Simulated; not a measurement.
# What NaNF6 (built on the sites of a database entry of NaSbF6) distorts into, part 3 of 3

Wanted: the energy along a soft mode of NaNF6 (built on the sites of a database entry of NaSbF6) and the structure at the end.

DFT PBEsol, scalar-relativistic, plane waves, PAW.

So far. Step 5 (Energy along the mode, all amplitudes (two of the runs …): The lowest of the steps tried is at 0.22 Å, 3.15 meV/atom below the parent; the bottom of the well need not coincide with a step. Step 7 (The new phase in its own primitive cell): The largest force component left is 0.13 meV/Å and the pressure is -0.002 GPa, within the tolerances set. The cell now holds 11.59 Å³/atom. The relaxed cell has a = 4.921, c = 13.262 Å (conventional setting).

The structure was built from a prototype and need not be the compound's stable phase.

### Step 8. Modes of the new phase

A relaxed structure may still be a saddle point, so its zone-centre modes are computed. The response to a homogeneous field gives the Born charges and the dielectric tensor.

input.yaml reads:

```yaml
crystal:
  lattice:
    - [2.4603754237, 1.4204984132, 4.4207483146]
    - [-2.4603754237, 1.4204984132, 4.4207483146]
    - [0.0, -2.8409968264, 4.4207483146]
  atoms:
    - { symbol: Na, position: [0.5, 0.5, 0.5] }
    - { symbol: "N", position: [0.0, 0.0, 0.0] }
    - { symbol: F, position: [0.3526221298, 0.8457497619, 0.0050869055] }
    - { symbol: F, position: [0.8457497619, 0.0050869055, 0.3526221298] }
    - { symbol: F, position: [0.6473778702, 0.1542502381, 0.9949130945] }
    - { symbol: F, position: [0.1542502381, 0.9949130945, 0.6473778702] }
    - { symbol: F, position: [0.9949130945, 0.6473778702, 0.1542502381] }
    - { symbol: F, position: [0.0050869055, 0.3526221298, 0.8457497619] }
kpoints:
  mp_grid: { grid: [6, 6, 6] }
hamiltonian:
  xc: pbesol
scf:
  occupations: { method: fixed }
output:
  eigenvalues: true
phonons:
  method: dfpt
  dielectric: true
  rigid_motions: translations
```

Launch:

```console
> dft run input.yaml --threads 8 --pin off --max-ram 14336MiB --backend cpu --events-out ev --progress --plain --runs-dir out
```

Numbers of over 12 decimals in the logs are rounded to 6 here.

Log:

```text
[...]
Crystal: 8 atoms, lattice volume = 92.702 Å³
Basis set: ecut = 420 eV, 1821 PW (Γ), exchange–correlation on 72×72×72 points (8 copies of the dense FFT grid, shifted against one another)
Bands: 36, of which v1, the nominal top of the filled ones, is band 28 counted from 1 (27 counted from 0)
Symmetry: 6 space group operations
k-points: 112 of 216 (irreducible under 1 space group operation, time reversal used)
[...]
SCF iter   1: F=—  HF=-6646.008032 eV  |F-HF|=—  |Δ(HF+E_count)|=         —  Δρ=1.20e-2  dr2=6.36e-2  ethr=1.77e-3  ⟨swp⟩=4.0  Hψ=14970  notcnv=0  defer=448
[...]
SCF iter  10: F=-6645.989179 eV  HF=-6645.989179 eV  |F-HF|=9.09e-12  |Δ(HF+E_count)|=  1.40e-10  Δρ=1.31e-7  dr2=1.71e-11  ethr=1.00e-12  ⟨swp⟩=5.0  Hψ=16165  notcnv=0
SCF 1 converged in 10 iterations: F = -6645.989179 eV  dr2 = 1.71e-11
[...]
NSCF: frozen V_eff on 6 k-points
DFPT response loops at Γ: preconditioner auto → none (the input reference at scf.mixing.eps_inf says where Resta's filter doesn't serve); β = 0.50; Broyden in place of MSR1
── the response to a field inside a basis, on 6×6×6 k-points: an SCF that follows is theirs, and a resumed run solves both again ──
Bands: 29, of which v1, the nominal top of the filled ones, is band 28 counted from 1 (27 counted from 0)
k-points: 38 of 216
[...]
Eigensolver: Dense (38 Hₖ)
SCF iter   1: F=—  HF=-6645.944682 eV  |F-HF|=—  |Δ(HF+E_count)|=         —  Δρ=5.83e-4  dr2=7.23e-5  ethr=1.00e-1
[...]
SCF iter   5: F=-6645.944682 eV  HF=-6645.944682 eV  |F-HF|=1.23e-8  |Δ(HF+E_count)|=   5.80e-9  Δρ=6.69e-6  dr2=5.96e-8  ethr=1.26e-9
SCF 1 converged in 5 iterations: F = -6645.944682 eV  dr2 = 5.96e-8
[...]
SCF converged after 10 iterations
Free energy (F): -6645.989179 eV
[...]
Internal energy: -6645.989179 eV  (E = F + TS)
E sigma→0 (E₀):  -6645.989179 eV
Fermi energy:    -0.072915 eV
[...]
--- Band table (eV; the first three rows and the last of 112) ---
  k-point 0: bands = [... 24 lower, -0.8532, -0.3900, -0.2420, -0.2420, 2.0260, 5.5585, 5.7984, 5.7984, ... 4 higher]
  k-point 1: bands = [... 24 lower, -0.8753, -0.3619, -0.2633, -0.2027, 2.1592, 5.6135, 5.7548, 5.8027, ... 4 higher]
  k-point 2: bands = [... 24 lower, -0.8769, -0.3548, -0.2792, -0.1554, 2.3798, 5.6104, 5.7888, 5.8358, ... 4 higher]
  k-point 111: bands = [... 24 lower, -0.9896, -0.3312, -0.0729, -0.0729, 2.3609, 5.5506, 5.7393, 5.7393, ... 4 higher]
--- Phonons (Γ-DFPT): 7 representative perturbations + reference, on 112 of 216 k-points (Σ response iterations 27) ---
  k mesh reduced under 1 symmetry operation, with k and −k counted as one. Each operation leaves every solved perturbation unchanged. A smaller set is not considered because the run solves the response to a homogeneous field
  ASR residual: 4.660e-5 → 0.000e0 eV/Å²; symmetrization residual: 4.049e-6 eV/Å²
[...]
ε∞ (high-frequency dielectric tensor):
        2.281676    -0.000000     0.000000
       -0.000000     2.281676    -0.000000
        0.000000    -0.000000     2.303026
  ε⁰ (static dielectric tensor: ions relaxed, cell fixed):
       13.914115     0.000000    -0.000000
        0.000000    13.914115     0.000000
       -0.000000     0.000000    42.015589
  ε⁰ − ε∞ (ionic part):
       11.632439     0.000000    -0.000000
        0.000000    11.632439     0.000000
       -0.000000     0.000000    39.712562
  softest optical mode at Γ: 55.26 cm⁻¹; the repairs (sum rule, projections) moved no ω² at Γ by more than (1.66 cm⁻¹)²
  Born effective charges Z* (e; rows j = field, columns β = displacement):
    site 0:
         1.17825   -0.10096    0.00000
         0.10096    1.17825   -0.00000
         0.00000   -0.00000    1.26549
    site 1:
         3.49998   -0.03666    0.00000
         0.03666    3.49998    0.00000
         0.00000    0.00000    3.34175
    site 2:
        -1.07262   -0.06270   -0.52966
        -0.10857   -0.48679   -0.07003
        -0.51263   -0.04619   -0.76787
    site 3:
        -0.55909   -0.18792    0.20418
        -0.23379   -1.00033    0.49371
         0.21631    0.46705   -0.76787
    site 4:
        -1.07262   -0.06270   -0.52966
        -0.10857   -0.48679   -0.07003
        -0.51263   -0.04619   -0.76787
    site 5:
        -0.55909   -0.18792    0.20418
        -0.23379   -1.00033    0.49371
         0.21631    0.46705   -0.76787
    site 6:
        -0.70741    0.31943    0.32548
         0.27355   -0.85200   -0.42368
         0.29632   -0.42086   -0.76787
    site 7:
        -0.70741    0.31943    0.32548
         0.27355   -0.85200   -0.42368
         0.29632   -0.42086   -0.76787
  Z* charge neutrality: 2.237e-3 e pre-enforcement
  solved inside a basis spanned on kpoints, on 6×6×6 k-points, its susceptibility summed on 10×10×10: ε∞ is read to err by 4.4e-3, Z* by 1.2e-2 e (field_mesh: kpoints solves on kpoints); Z* is corrected for what the basis lacks
  optical modes at Γ without the LO–TO term, one row a degenerate level:
      ω (cm⁻¹)  modes    IR ((D/Å)²/amu)
         55.26      1             4.9708
         62.96      2             0.0000
         88.82      1             0.0000
        103.25      2             7.3406
        299.73      2            18.7426
        325.54      1             2.1073
        327.55      2             6.9563
[...]
optical modes at Γ + LO–TO along q̂ = [1.0000, 0.0000, 0.0000]:
      ω (cm⁻¹)  modes    IR ((D/Å)²/amu)
[...]
optical modes at Γ + LO–TO along q̂ = [0.0000, 1.0000, 0.0000]:
      ω (cm⁻¹)  modes    IR ((D/Å)²/amu)
[...]
optical modes at Γ + LO–TO along q̂ = [0.0000, 0.0000, 1.0000]:
      ω (cm⁻¹)  modes    IR ((D/Å)²/amu)
[...]
103.25      2             7.3406
        160.49      1             0.9421
        299.73      2            18.7426
        327.55      2             6.9563
        333.75      1             0.1178
        359.01      2             0.0000
        457.78      1             5.5454
        472.05      1             0.0000
        482.25      2             0.0000
        593.06      1             0.0000
        675.64      2            22.4287
        801.86      1            19.6218
```

Run time: 75 s. Hardware: 8 threads of Arm Neoverse V2, shared host; peak memory 1.6 GiB; 9.2 min of CPU time.

Numbers from this step:

- sum-rule residual before enforcement: 4.66e-5 eV/Å²
- miss of the charge sum rule: 0.002237 e
- estimated error of the dielectric tensor: 0.004412
- estimated error of the Born charges: 0.01191 e
- point group: -3
- highest optical mode at the zone centre (no LO-TO term): 695.1 cm⁻¹
- lowest optical zone-centre mode: 55.26 cm⁻¹
- mean high-frequency dielectric constant: 2.289
- largest Born charge (third of the trace): 3.447 e
- mean static dielectric constant: 23.28
- top of the zone-centre spectrum with the field: 801.9 cm⁻¹

Without the LO-TO term. Patterns of degenerate modes are one choice out of their space. Modes at Γ, with each element's share of the kinetic energy:

```tsv
mode	frequency (cm⁻¹)	symmetry	Na %	N %	F %
1	0.0	acoustic	15	9	75
2	0.0	acoustic	15	9	75
3	0.0	acoustic	15	9	75
4	55.3	Au	81	0	19
5	63.0	Eg	0	0	100
6	63.0	Eg	0	0	100
7	88.8	Ag	0	0	100
8	103.2	Eu	82	1	17
9	103.2	Eu	82	1	17
10	299.7	Eu	1	19	80
11	299.7	Eu	1	19	80
12	325.5	Au	0	3	97
13	327.6	Eu	1	9	89
14	327.6	Eu	1	9	89
15	359.0	Eg	0	0	100
16	359.0	Eg	0	0	100
17	368.1	Au	3	16	81
18	472.1	Ag	0	0	100
19	482.2	Eg	0	0	100
20	482.2	Eg	0	0	100
21	593.1	Ag	0	0	100
22	675.6	Eu	0	62	38
23	675.6	Eu	0	62	38
24	695.1	Au	0	71	28
```

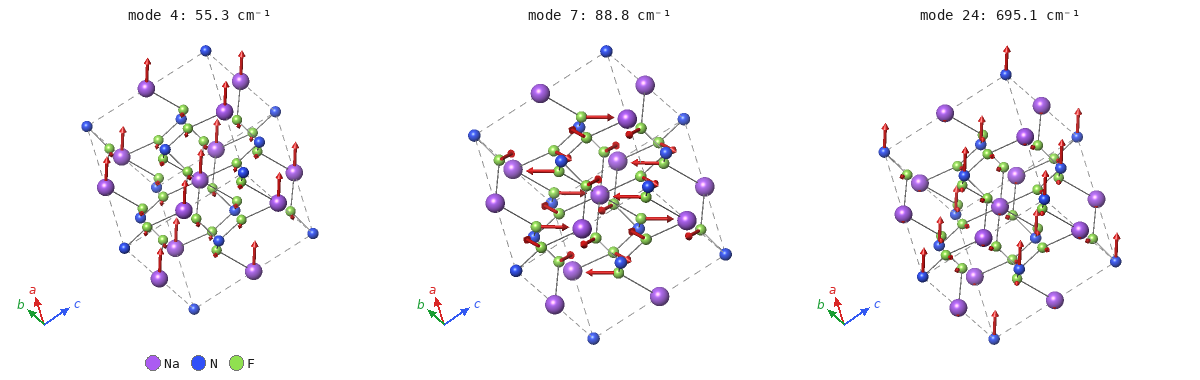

Displacement patterns of modes 4, 7 and 24 at Γ; arrows are exaggerated. Bonds to atoms that aren't drawn are left out. Some periodic images of atoms are drawn too.

Optical modes at the zone centre, without and with the macroscopic field of the longitudinal modes; each column is sorted by frequency, so a row need not hold one and the same mode. Modes with and without the field, by row:

```tsv
rank among optical modes	no field (cm⁻¹)	q along (1, 0, 0) (cm⁻¹)	q along (0, 0, 1) (cm⁻¹)
1	55.3	55.3	63
2	63	63	63
3	63	63	88.8
4	88.8	88.8	103.2
5	103.2	103.2	103.2
6	103.2	150.6	160.5
7	299.7	299.7	299.7
8	299.7	319.6	299.7
9	325.5	325.5	327.6
10	327.6	327.6	327.6
11	327.6	359	333.8
12	359	359	359
13	359	368.1	359
14	368.1	446.5	457.8
15	472.1	472.1	472.1
16	482.2	482.2	482.2
17	482.2	482.2	482.2
18	593.1	593.1	593.1
19	675.6	675.6	675.6
20	675.6	695.1	675.6
21	695.1	787.3	801.9
```

Born charge (rows field, columns displacement) (e), principal values of the symmetric part by kind of site:

```tsv
atom	atoms with these values	low	middle	high	mean
Na1	1	1.18	1.18	1.27	1.21
N2	1	3.34	3.50	3.50	3.45
F3	6	-1.47	-0.48	-0.38	-0.78
```

In full for F3:

```
-1.07 -0.06 -0.53
-0.11 -0.49 -0.07
-0.51 -0.05 -0.77
```

High-frequency dielectric tensor:

```
2.28 0.00 0.00
0.00 2.28 0.00
0.00 0.00 2.30
```

Static dielectric tensor (ions relaxed, fixed cell):

```
13.91  0.00  0.00
 0.00 13.91  0.00
 0.00  0.00 42.02
```

Transverse modes. Lines of the infrared spectrum (strongest = 100):

```tsv
position (cm⁻¹)	label	relative intensity
55	Au	22
63	Eg	0.0
89	Ag	0.0
103	Eu	33
300	Eu	84
326	Au	9.4
328	Eu	31
359	Eg	0.0
368	Au	33
472	Ag	0.0
482	Eg	0.0
593	Ag	0.0
676	Eu	100
695	Au	53
```

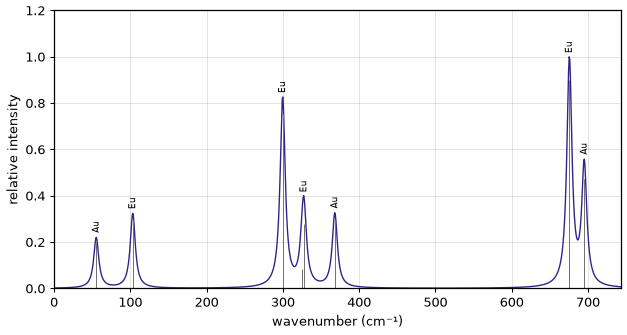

The infrared spectrum, broadened with Lorentzians of width 8 cm⁻¹; bars mark the lines.

Before it was imposed, the acoustic sum rule was missed by 4.7e-5 eV/Å² and the charge sum rule by 0.0022 e. Small misses are needed for a sound result but don't prove that mesh and cutoff are converged. The lowest optical mode is real, 55.3 cm⁻¹.

### Step 9. What came out

* unstable mode of the parent: q = (0, 0, 0), 70i cm⁻¹
* depth at the lowest point sampled: 3.15 meV/atom
* largest atomic shift at that point: 0.22 Å
* space group reached (within 0.01 Å): R-3
* energy gained over the parent (first relaxation, on the mesh of the frozen mode): 49.2 meV/atom
* volume per atom, phase reached: 11.6 Å³
* gap on the k-mesh, phase reached: 2.10 eV
* lowest optical zone-centre mode, phase reached: 55.3 cm⁻¹
* highest optical mode at the zone centre (no LO-TO term), phase reached: 695 cm⁻¹

In words: Along this mode the structure falls into R-3, 49.2 meV/atom below the parent. At the parent's cell the well is 3.155 meV/atom deep on the steps tried, with its lowest point at a shift of 0.22 Å. Relaxing atoms and cell changes the gain by +46.05 meV/atom against the lowest step (energies at zero smearing). Most of the total comes from this relaxation. The new phase has no imaginary mode at the zone centre of its cell; other wavevectors were not checked. Of the 4 patterns followed to their end from this parent, this one reaches the lowest energy. Each path keeps the symmetry of its pattern, so a lower phase may lie along a pattern not tried. The program warns that the interpolation holds no quadrupole term, so branches close to Γ can be off in this crystal. The starting cell was built on a prototype and not taken from a measurement, so the phase need not exist.

[Logs are printed without paths, hosts, clocks, repeated set-up lines and the standing remarks that a program may print on its own settings, such as how far it seeks lower states.]

[Hosts, paths, dates, database ids (printed as entryN), source tags and the programs' standing remarks are cut or masked in the printed files.]
